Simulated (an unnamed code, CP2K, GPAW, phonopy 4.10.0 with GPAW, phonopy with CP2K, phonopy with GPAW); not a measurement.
# BaAl3 (Pm-3m): modes at Γ in several programs, part 2 of 3

Is this structure of BaAl3 (Pm-3m) stable at the zone centre, and do the programs agree?

unnamed code; DFT PBEsol, scalar-relativistic, plane waves, PAW (first level; the others are named where they enter).

So far. Step 4 (Relaxing the cell and atoms): Little changed from the start: no atom moved by 0.005 Å and no cell edge by 0.1 %. Step 5 (Tight relaxation): The pressure is down to 0.001 GPa, small enough for phonons.

The structure was built from a prototype and need not be the compound's stable phase.

**6. Reference phonons by linear response**

Linear response needs no supercell and no finite shift, so it serves as the reference.

Contents of input.yaml:

```yaml
crystal:
  lattice:
    - [4.6056243419, 0.0, 0.0]
    - [0.0, 4.6056243419, 0.0]
    - [0.0, 0.0, 4.6056243419]
  atoms:
    - { symbol: Ba, position: [0.0, 0.0, 0.0] }
    - { symbol: Al, position: [0.0, 0.5, 0.5] }
    - { symbol: Al, position: [0.5, 0.0, 0.5] }
    - { symbol: Al, position: [0.5, 0.5, 0.0] }
kpoints:
  mp_grid: { grid: [8, 8, 8] }
hamiltonian:
  xc: pbesol
scf:
  occupations: { method: fermi_dirac, width: 0.1 }
output:
  eigenvalues: true
phonons:
  method: dfpt
```

Started as:

```
> dft run input.yaml --threads 2 --pin off --max-ram 5120MiB --backend cpu --events-out ev --progress --plain --runs-dir out
```

Numbers of over 12 decimals in the logs are rounded to 6 here.

Output:

```text
zone centre: on kpoints.mp_grid the ground state, and the responses unless they are solved on pairs of k-points, stand on 125 of the mesh's 512 k-points, reduced under 8 symmetry operations, with k and −k counted as one. Each operation leaves every solved displacement unchanged or reverses it
[...]
Crystal: 4 atoms, lattice volume = 97.693 Å³
Basis set: ecut = 420 eV, 1935 PW (Γ), exchange–correlation on 64×64×64 points (8 copies of the dense FFT grid, shifted against one another)
Bands: 14, of which v1, the nominal top of the filled ones, is band 10 counted from 1 (9 counted from 0)
Symmetry: 48 space group operations
k-points: 125 of 512 (irreducible under 8 space group operations)
[...]
SCF iter   1: F=—  HF=-7435.714545 eV  |F-HF|=—  |Δ(HF+E_count)|=         —  Δρ=2.00e-3  dr2=4.65e-3  ethr=1.77e-3  ⟨swp⟩=6.9  Hψ=12363  notcnv=0
[...]
SCF iter   8: F=-7435.713539 eV  HF=-7435.713539 eV  |F-HF|=7.28e-12  |Δ(HF+E_count)|=  4.00e-11  Δρ=8.22e-8  dr2=6.83e-12  ethr=1.00e-12  ⟨swp⟩=4.1  Hψ=8659  notcnv=0
SCF 1 converged in 8 iterations: F = -7435.713539 eV  dr2 = 6.83e-12
[...]
DFPT response loops at Γ: preconditioner auto → Kerker (q_TF=auto, 2.077 Å⁻¹) (partly filled bands, converged f_vac=0.000); β = 1.00, the filter's whole step (`scf.mixing.beta` (0.50) is not read by the response loops under this deck's `scf.mixing.preconditioner`; to damp them name `kerker` or `kerker_dos`, under which they read `scf.mixing.beta`, and type it under 1.00, their step now; both keys bind the ground state too); Broyden in place of MSR1
SCF converged after 8 iterations
Free energy (F): -7435.713539 eV
[...]
Internal energy: -7435.625220 eV  (E = F + TS)
E sigma→0 (E₀):  -7435.669379 eV
Entropy (-TS):   -0.088318 eV (-22.080 meV/atom)
Fermi energy:    7.153587 eV
[...]
--- Band table (eV; the first three rows and the last of 125) ---
  k-point 0: bands = [... 6 lower, 4.6373, 6.7124, 6.7124, 6.7124, 10.0140, 10.0140, 10.0140, 10.1765]
  k-point 1: bands = [... 6 lower, 4.7425, 6.6285, 6.6285, 6.8556, 9.4092, 9.4092, 9.5429, 10.0857]
  k-point 2: bands = [... 6 lower, 5.0569, 6.4078, 6.4078, 7.4591, 8.3187, 9.0511, 9.0511, 10.2838]
  k-point 124: bands = [... 6 lower, 2.7994, 4.0881, 6.8922, 6.8922, 6.8922, 11.1767, 12.5321, 12.5321]
--- Phonons (Γ-DFPT): 3 representative perturbations + reference, on 125 of 512 k-points (Σ response iterations 9) ---
  k mesh reduced under 8 symmetry operations, with k and −k counted as one. Each operation leaves every solved displacement unchanged or reverses it
  ASR residual: 1.034e-4 → 0.000e0 eV/Å²; symmetrization residual: 4.617e-7 eV/Å²
  ASR residual per site (eV/Å²): 1.03e-4 1.28e-5 1.28e-5 1.28e-5
  Γ frequencies (cm⁻¹): -67.30 -67.30 -67.30 0.00 0.00 0.00 158.95 158.95 158.95 204.57 204.57 204.57
  non-analytic LO–TO correction: not included (Born effective charges unavailable; polar crystals: no LO–TO splitting at Γ)
```

Wall time 28 s (2 threads of Arm Neoverse V1, shared host); peak memory 0.96 GiB.

Numbers from this step:

| Property | Result |
| --- | --- |
| sum-rule residual before enforcement | 1.03e-4 eV/Å² |
| highest optical zone-centre mode (no LO-TO term) | 204.6 cm⁻¹ |
| lowest optical zone-centre mode | -67.3 cm⁻¹ |

No LO-TO term; unit eigenvectors of the mass-weighted matrix. The modes at Γ (shares of kinetic energy by element, %) (negative means imaginary):

```csv
mode,frequency (cm⁻¹),symmetry,Ba %,Al %
1,-67.3,T1u,5,95
2,-67.3,T1u,5,95
3,-67.3,T1u,5,95
4,0.0,T1u,63,37
5,0.0,T1u,63,37
6,0.0,T1u,63,37
7,158.9,T2u,0,100
8,158.9,T2u,0,100
9,158.9,T2u,0,100
10,204.6,T1u,32,68
11,204.6,T1u,32,68
12,204.6,T1u,32,68
```

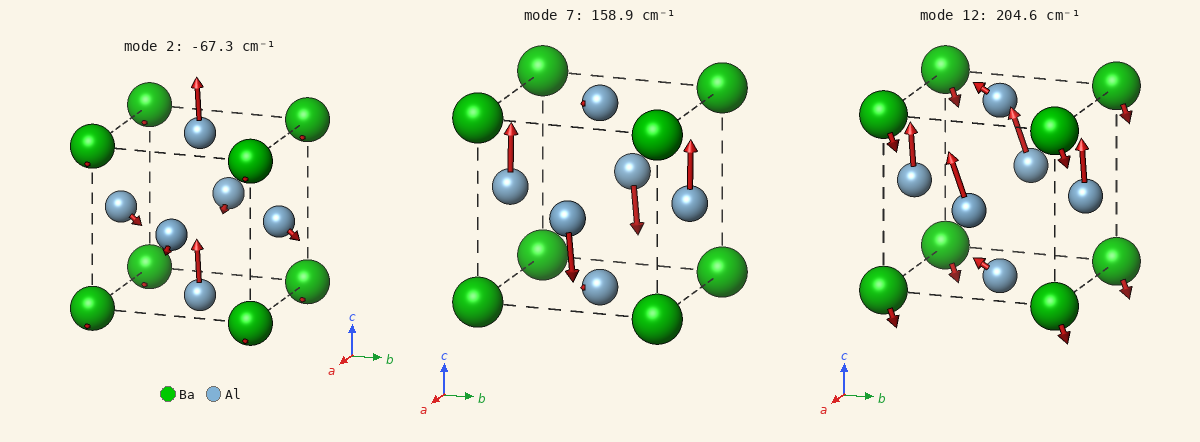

Displacement patterns of modes 2, 7 and 12 at Γ; arrows are exaggerated. Some periodic images of atoms are drawn too.

The lowest optical mode at Γ is imaginary, 67i cm⁻¹.

**7. Relaxing the cell, GPAW LDA**

A level has its own equilibrium cell, which is sought here; levels that aren't relaxed below take the first one's cell. Plane waves don't move with the atoms and converge with the cutoff; the PAW setups add fixed atomic parts.

This step: DFT LDA, scalar-relativistic, plane waves, GPAW PAW setups (GPAW 26.7.0).

Contents of relax.py:

```python
import os
import numpy as np
from ase.io import read, write
from gpaw import GPAW, PW, FermiDirac
from ase.constraints import FixSymmetry
from ase.optimize import BFGS
from ase.filters import FrechetCellFilter

def calculator(label):
    return GPAW(mode=PW(400), xc='LDA', kpts={'size': (8, 8, 8), 'gamma': True}, occupations=FermiDirac(0.1),
                convergence={'forces': 1e-4, 'density': 1e-7}, maxiter=200, txt=label + '.txt')

atoms = read('POSCAR')
atoms.set_constraint(FixSymmetry(atoms, symprec=1e-3))
atoms.calc = calculator('relax')
opt = BFGS(FrechetCellFilter(atoms), trajectory='relax.traj')
if not opt.run(fmax=0.002, steps=80):
    raise RuntimeError('relaxation not converged')
print('cell', atoms.cell.cellpar().round(4), 'volume per atom', round(atoms.get_volume() / len(atoms), 4))
```

Contents of POSCAR:

```
Ba Al
 1.0000000000000000
     4.6056243419181460    0.0000000000000000    0.0000000000000000
     0.0000000000000000    4.6056243419181460    0.0000000000000000
     0.0000000000000000    0.0000000000000000    4.6056243419181460
 Ba  Al 
   1   3
Direct
 -0.0000000000000000  0.0000000000000000  0.0000000000000000
  0.0000000000000000  0.5000000000000000  0.5000000000000000
  0.5000000000000000 -0.0000000000000000  0.5000000000000000
  0.5000000000000000  0.5000000000000000  0.0000000000000000
```

Started as:

```
> mpirun -n 2 gpaw python relax.py
```

Output:

```text
[clock times left out]
Step          Energy          fmax
BFGS:    0      -14.260475        0.112311
BFGS:    1      -14.260979        0.104743
BFGS:    2      -14.264253        0.001993
cell [ 4.5783  4.5783  4.5783 90.     90.     90.    ] volume per atom 23.9911
cell [ 4.5783  4.5783  4.5783 90.     90.     90.    ] volume per atom 23.9911
```

The steps of the relaxation:

```csv
step,energy less that of the first step (eV),volume (Å³)
1,0.0000,97.69
2,-0.0005,97.58
3,-0.0038,95.96
```

```csv
"conventional cell, symmetrised",before,after,change
a (Å),4.606,4.578,-0.6 %
b (Å),4.606,4.578,-0.6 %
c (Å),4.606,4.578,-0.6 %
volume (Å³/atom),24.42,23.99,-1.8 %
```

Final coordinates:

```xyz
4
Lattice="4.5783 0.0000 0.0000 0.0000 4.5783 0.0000 0.0000 0.0000 4.5783" Properties=species:S:1:pos:R:3 pbc="T T T"
Ba    0.0000    0.0000    0.0000
Al    0.0000    2.2891    2.2891
Al    2.2891    0.0000    2.2891
Al    2.2891    2.2891    0.0000
```

Numbers from this step:

```yaml
volume_per_atom: 23.99 Å³
```

Its volume is 1.8 % below that of the first level.

**8. Displaced cells, GPAW LDA (own cell)**

At the zone centre all cells move alike, so single atoms of the unit cell are moved, by 0.02 Å along the few directions that symmetry leaves unlike.

Contents of forces.py:

```python
import os
import numpy as np
from ase.io import read, write
from gpaw import GPAW, PW, FermiDirac
from glob import glob
from ase.parallel import parprint, world

def calculator(label):
    return GPAW(mode=PW(400), xc='LDA', kpts={'size': (8, 8, 8), 'gamma': True}, occupations=FermiDirac(0.1),
                convergence={'forces': 1e-4, 'density': 1e-7}, maxiter=200, txt=label + '.txt')

forces = []
for name in sorted(glob('POSCAR-*')):
    atoms = read(name, format='vasp')
    atoms.calc = calculator(name.replace('POSCAR', 'disp'))
    forces.append(atoms.get_forces())
    parprint(name, 'energy', round(atoms.get_potential_energy(), 6), 'eV  largest force', round(float(abs(forces[-1]).max()), 5), 'eV/A', flush=True)
if world.rank == 0:
    np.save('forces.npy', np.array(forces))
```

Contents of POSCAR:

```
Ba Al
 1.0000000000000000
     4.5782901999999988    0.0000000000000000    0.0000000000000000
     0.0000000000000000    4.5782901999999988    0.0000000000000000
     0.0000000000000000    0.0000000000000000    4.5782901999999988
 Ba  Al 
   1   3
Direct
  0.0000000000000000  0.0000000000000000  0.0000000000000000
  0.0000000000000000  0.5000000000000000  0.5000000000000000
  0.5000000000000000  0.0000000000000000  0.5000000000000000
  0.5000000000000000  0.5000000000000000  0.0000000000000000
```

Contents of displace.py:

```python
import phonopy
from phonopy.interface.calculator import read_crystal_structure, write_supercells_with_displacements

cell, info = read_crystal_structure('POSCAR', interface_mode='vasp')
ph = phonopy.Phonopy(cell, supercell_matrix=[1, 1, 1], primitive_matrix='P')
ph.generate_displacements(distance=0.02)
write_supercells_with_displacements('vasp', ph.supercell, ph.supercells_with_displacements)
ph.save('phonopy_disp.yaml')
print(len(ph.supercells_with_displacements), 'displaced supercells of', len(ph.supercell), 'atoms')
```

Started as:

```
> python displace.py
> mpirun -n 2 gpaw python forces.py
```

Output:

```text
POSCAR-001 energy -14.219004 eV  largest force 0.13572 eV/A
POSCAR-002 energy -14.220134 eV  largest force 0.04534 eV/A
```

Hardware: 2 MPI ranks.

The largest force components lie between 0.045 and 0.14 eV/Å.

**9. Force constants by phonopy, GPAW LDA (own cell)**

Forces over shifts give the constants, symmetry fills in the rest, and the drift of the forces is removed so that the acoustic modes vanish at Γ.

Contents of phonons.py:

```python
import numpy as np
import phonopy

ph = phonopy.load('phonopy_disp.yaml', produce_fc=False, is_nac=False)
f = np.load('forces.npy')
ph.forces = f - f.mean(axis=1, keepdims=True)
ph.produce_force_constants()
ph.symmetrize_force_constants()
ph.run_qpoints([[0, 0, 0]])
print('THz', np.round(ph.qpoints.frequencies[0], 3))
ph.set_irreps([0, 0, 0], degeneracy_tolerance=0.05)
ph.show_irreps()
```

Started as:

```
> python phonons.py
```

Output:

```text
THz [-2.137 -2.137 -2.137  0.     0.     0.     4.774  4.774  4.774  6.231
  6.231  6.231]

-------------------------------
  Irreducible representations
-------------------------------
q-point: [0. 0. 0.]
Point group: m-3m
Point group at q-point: m-3m

Original rotation matrices:

     1         2         3         4         5         6
 --------  --------  --------  --------  --------  --------
  1  0  0  -1  0  0   0 -1  0   0  1  0  -1  0  0   1  0  0
  0  1  0   0 -1  0   1  0  0  -1  0  0   0 -1  0   0  1  0
  0  0  1   0  0 -1   0  0  1   0  0 -1   0  0  1   0  0 -1

     7         8         9        10        11        12
 --------  --------  --------  --------  --------  --------
  0  1  0   0 -1  0   1  0  0  -1  0  0   0 -1  0   0  1  0
 -1  0  0   1  0  0   0 -1  0   0  1  0  -1  0  0   1  0  0
  0  0  1   0  0 -1   0  0 -1   0  0  1   0  0 -1   0  0  1

    13        14        15        16        17        18
 --------  --------  --------  --------  --------  --------
 -1  0  0   1  0  0   0  1  0   0 -1  0   0  0  1   0  0 -1
  0  1  0   0 -1  0   1  0  0  -1  0  0   1  0  0  -1  0  0
  0  0 -1   0  0  1   0  0 -1   0  0  1   0  1  0   0 -1  0

    19        20        21        22        23        24
 --------  --------  --------  --------  --------  --------
  0  0  1   0  0 -1   0  0  1   0  0 -1   0  0  1   0  0 -1
  0 -1  0   0  1  0  -1  0  0   1  0  0   0  1  0   0 -1  0
  1  0  0  -1  0  0   0 -1  0   0  1  0  -1  0  0   1  0  0

    25        26        27        28        29        30
 --------  --------  --------  --------  --------  --------
  0  0 -1   0  0  1   0  0 -1   0  0  1   0  0 -1   0  0  1
  1  0  0  -1  0  0   0 -1  0   0  1  0  -1  0  0   1  0  0
  0 -1  0   0  1  0  -1  0  0   1  0  0   0  1  0   0 -1  0

    31        32        33        34        35        36
 --------  --------  --------  --------  --------  --------
  0  0 -1   0  0  1   0  1  0   0 -1  0   1  0  0  -1  0  0
[...]
37        38        39        40        41        42
 --------  --------  --------  --------  --------  --------
[...]
43        44        45        46        47        48
 --------  --------  --------  --------  --------  --------
[...]
Transformation matrix:

 1.000  0.000  0.000
 0.000  1.000  0.000
 0.000  0.000  1.000

Rotation matrices after transformation matrix:

     E         i        C4        S4       C4^2       sgh
 --------  --------  --------  --------  --------  --------
[...]
C4        S4       C4^2       sgh       C2        sgd
 --------  --------  --------  --------  --------  --------
[...]
C4^2       sgh       C2        sgd       C3        S6
 --------  --------  --------  --------  --------  --------
[...]
C2        sgd       C3        S6        C4        S4
 --------  --------  --------  --------  --------  --------
[...]
C3        S6        C2        sgd       C3        S6
 --------  --------  --------  --------  --------  --------
[...]
C4        S4        C3        S6        C4        S4
 --------  --------  --------  --------  --------  --------
[...]
0  1  0   0 -1  0   0  0  1   0  0 -1   0  0  1   0  0 -1
  1  0  0  -1  0  0   1  0  0  -1  0  0   0 -1  0   0  1  0

    C3        S6        C2        sgd       C3        S6
 --------  --------  --------  --------  --------  --------
  0 -1  0   0  1  0  -1  0  0   1  0  0   0 -1  0   0  1  0
  0  0  1   0  0 -1   0  0  1   0  0 -1   0  0 -1   0  0  1
 -1  0  0   1  0  0   0  1  0   0 -1  0   1  0  0  -1  0  0

    C2        sgd       C3        S6        C4        S4
 --------  --------  --------  --------  --------  --------
 -1  0  0   1  0  0   0  1  0   0 -1  0   1  0  0  -1  0  0
  0  0 -1   0  0  1   0  0 -1   0  0  1   0  0 -1   0  0  1
  0 -1  0   0  1  0  -1  0  0   1  0  0   0  1  0   0 -1  0

Character table:

  1 (  -2.137): T1u
    ( 3,   0.0) ( 3, 180.0) ( 1,   0.0) ( 1, 180.0) ( 1, 180.0) ( 1,   0.0)
    ( 1,   0.0) ( 1, 180.0) ( 1, 180.0) ( 1,   0.0) ( 1, 180.0) ( 1,   0.0)
    ( 1, 180.0) ( 1,   0.0) ( 1, 180.0) ( 1,   0.0) ( 0,   0.0) ( 0,   0.0)
    ( 1, 180.0) ( 1,   0.0) ( 0,   0.0) ( 0,   0.0) ( 1,   0.0) ( 1, 180.0)
    ( 0,   0.0) ( 0,   0.0) ( 1, 180.0) ( 1,   0.0) ( 0,   0.0) ( 0,   0.0)
    ( 1,   0.0) ( 1, 180.0) ( 0,   0.0) ( 0,   0.0) ( 1,   0.0) ( 1, 180.0)
    ( 0,   0.0) ( 0,   0.0) ( 1, 180.0) ( 1,   0.0) ( 0,   0.0) ( 0,   0.0)
    ( 1, 180.0) ( 1,   0.0) ( 0,   0.0) ( 0,   0.0) ( 1,   0.0) ( 1, 180.0)

  4 (  -0.000): T1u
    ( 3,   0.0) ( 3, 180.0) ( 1,   0.0) ( 1, 180.0) ( 1, 180.0) ( 1,   0.0)
    ( 1,   0.0) ( 1, 180.0) ( 1, 180.0) ( 1,   0.0) ( 1, 180.0) ( 1,   0.0)
    ( 1, 180.0) ( 1,   0.0) ( 1, 180.0) ( 1,   0.0) ( 0,   0.0) ( 0,   0.0)
    ( 1, 180.0) ( 1,   0.0) ( 0,   0.0) ( 0,   0.0) ( 1,   0.0) ( 1, 180.0)
    ( 0,   0.0) ( 0,   0.0) ( 1, 180.0) ( 1,   0.0) ( 0,   0.0) ( 0,   0.0)
    ( 1,   0.0) ( 1, 180.0) ( 0,   0.0) ( 0,   0.0) ( 1,   0.0) ( 1, 180.0)
    ( 0,   0.0) ( 0,   0.0) ( 1, 180.0) ( 1,   0.0) ( 0,   0.0) ( 0,   0.0)
    ( 1, 180.0) ( 1,   0.0) ( 0,   0.0) ( 0,   0.0) ( 1,   0.0) ( 1, 180.0)

  7 (   4.774): T2u
[...]
10 (   6.231): T1u
    ( 3,   0.0) ( 3, 180.0) ( 1,   0.0) ( 1, 180.0) ( 1, 180.0) ( 1,   0.0)
    ( 1,   0.0) ( 1, 180.0) ( 1, 180.0) ( 1,   0.0) ( 1, 180.0) ( 1,   0.0)
    ( 1, 180.0) ( 1,   0.0) ( 1, 180.0) ( 1,   0.0) ( 0,   0.0) ( 0,   0.0)
    ( 1, 180.0) ( 1,   0.0) ( 0,   0.0) ( 0,   0.0) ( 1,   0.0) ( 1, 180.0)
    ( 0,   0.0) ( 0,   0.0) ( 1, 180.0) ( 1,   0.0) ( 0,   0.0) ( 0,   0.0)
    ( 1,   0.0) ( 1, 180.0) ( 0,   0.0) ( 0,   0.0) ( 1,   0.0) ( 1, 180.0)
    ( 0,   0.0) ( 0,   0.0) ( 1, 180.0) ( 1,   0.0) ( 0,   0.0) ( 0,   0.0)
    ( 1, 180.0) ( 1,   0.0) ( 0,   0.0) ( 0,   0.0) ( 1,   0.0) ( 1, 180.0)
```

Worked out from the results:

| Property | Result |
| --- | --- |
| highest optical zone-centre mode (no LO-TO term) | 207.8 cm⁻¹ |
| lowest optical zone-centre mode | -71.27 cm⁻¹ |

No LO-TO term; unit eigenvectors of the mass-weighted matrix. The modes at Γ (shares of kinetic energy by element, %) (negative means imaginary):

```csv
mode,frequency (cm⁻¹),symmetry,Ba %,Al %
1,-71.3,T1u,5,95
2,-71.3,T1u,5,95
3,-71.3,T1u,5,95
4,0.0,T1u,63,37
5,0.0,T1u,63,37
6,0.0,T1u,63,37
7,159.2,T2u,0,100
8,159.2,T2u,0,100
9,159.2,T2u,0,100
10,207.9,T1u,32,68
11,207.9,T1u,32,68
12,207.9,T1u,32,68
```

The highest optical mode goes from 205 cm⁻¹ in the first level to 208 cm⁻¹, in a cell 1.8 % smaller, which alone would push it that way.

**10. The two compared: unnamed-code PBEsol and GPAW LDA 400 (own cell)**

Both runs label their modes, so like is set beside like.

Numbers from this step:

```
root-mean-square difference : 3 cm⁻¹
largest difference          : 4 cm⁻¹
```

Optical modes, paired by symmetry label. Frequencies side by side, by row:

```csv
q (reciprocal lattice),mode,unnamed-code PBEsol (cm⁻¹),GPAW LDA 400 (own cell) (cm⁻¹)
0 0 0,1,-67.3,-71.3
0 0 0,2,-67.3,-71.3
0 0 0,3,-67.3,-71.3
0 0 0,7,158.9,159.2
0 0 0,8,158.9,159.2
0 0 0,9,158.9,159.2
0 0 0,10,204.6,207.9
0 0 0,11,204.6,207.9
0 0 0,12,204.6,207.9
```

The largest difference on the solved modes is 4.0 cm⁻¹, 2.0 % of the first level's highest frequency, on a mode that goes from 67i to 71i cm⁻¹.

**11. Displaced cells, CP2K GFN1-xTB**

Extended tight binding keeps a minimal basis and fitted matrix elements, to save cost against DFT; its parameters were fitted to molecules.

This step: GFN1-xTB tight binding, periodic (CP2K 2026.2).

Contents of forces.py:

```python
import os
import numpy as np
from ase.io import read, write
from ase.calculators.cp2k import CP2K
from glob import glob

INP = '''&FORCE_EVAL
 &DFT
  &QS
   METHOD xTB
   EPS_DEFAULT 1E-12
   &XTB
    GFN_TYPE 1
    DO_EWALD T
    CHECK_ATOMIC_CHARGES F
   &END
  &END
  &POISSON
   &EWALD
    EWALD_TYPE SPME
    ALPHA 1.0
    GMAX 75
   &END
  &END
  &KPOINTS
   SCHEME MONKHORST-PACK 8 8 8
   GAMMA_CENTERED T
  &END
  &SCF
   EPS_SCF 1E-6
   SCF_GUESS ATOMIC
   ADDED_MOS 8
   &DIAGONALIZATION
   &END
   &MIXING
    METHOD BROYDEN_MIXING
    ALPHA 0.2
    NBUFFER 10
   &END
   &SMEAR
    METHOD FERMI_DIRAC
    ELECTRONIC_TEMPERATURE 1160
   &END
  &END
 &END
&END'''

def calculator(label):
    return CP2K(command='mpirun -n 2 cp2k.psmp -s', label=label, xc=None, basis_set=None, basis_set_file=None, potential_file=None,
                pseudo_potential=None, cutoff=None, max_scf=200, poisson_solver=None, stress_tensor=False, print_level='MEDIUM', inp=INP)

forces = []
for name in sorted(glob('POSCAR-*')):
    atoms = read(name, format='vasp')
    atoms.calc = calculator(name.replace('POSCAR', 'disp'))
    forces.append(atoms.get_forces())
    print(name, 'energy', round(atoms.get_potential_energy(), 6), 'eV  largest force', round(float(abs(forces[-1]).max()), 5), 'eV/A', flush=True)
    atoms.calc.close()
np.save('forces.npy', np.array(forces))
```

Contents of POSCAR:

```
Ba Al
 1.0000000000000000
     4.6056243419181460    0.0000000000000000    0.0000000000000000
     0.0000000000000000    4.6056243419181460    0.0000000000000000
     0.0000000000000000    0.0000000000000000    4.6056243419181460
 Ba  Al 
   1   3
Direct
 -0.0000000000000000  0.0000000000000000  0.0000000000000000
  0.0000000000000000  0.5000000000000000  0.5000000000000000
  0.5000000000000000 -0.0000000000000000  0.5000000000000000
  0.5000000000000000  0.5000000000000000  0.0000000000000000
```

displace.py, as its differences from that of step 8:

```diff
@@ -5,3 +5,3 @@
 ph = phonopy.Phonopy(cell, supercell_matrix=[1, 1, 1], primitive_matrix='P')
-ph.generate_displacements(distance=0.02)
+ph.generate_displacements(distance=0.03)
 write_supercells_with_displacements('vasp', ph.supercell, ph.supercells_with_displacements)
```

Started as:

```
> python displace.py
> python forces.py
```

Output:

```text
POSCAR-001 energy -113.175944 eV  largest force 0.0792 eV/A
POSCAR-002 energy -113.177019 eV  largest force 0.04267 eV/A
```

The largest force components lie between 0.043 and 0.079 eV/Å.

(Continued in part 3 of 3.)

[Host names and launcher messages were left out of these logs when they were recorded.]

[Logs are printed without paths, hosts, clocks, repeated set-up lines and the standing remarks that a program may print on its own settings, such as how far it seeks lower states.]

[Hosts, paths, dates, database ids (printed as entryN), source tags and the programs' standing remarks are cut or masked in the printed files.]
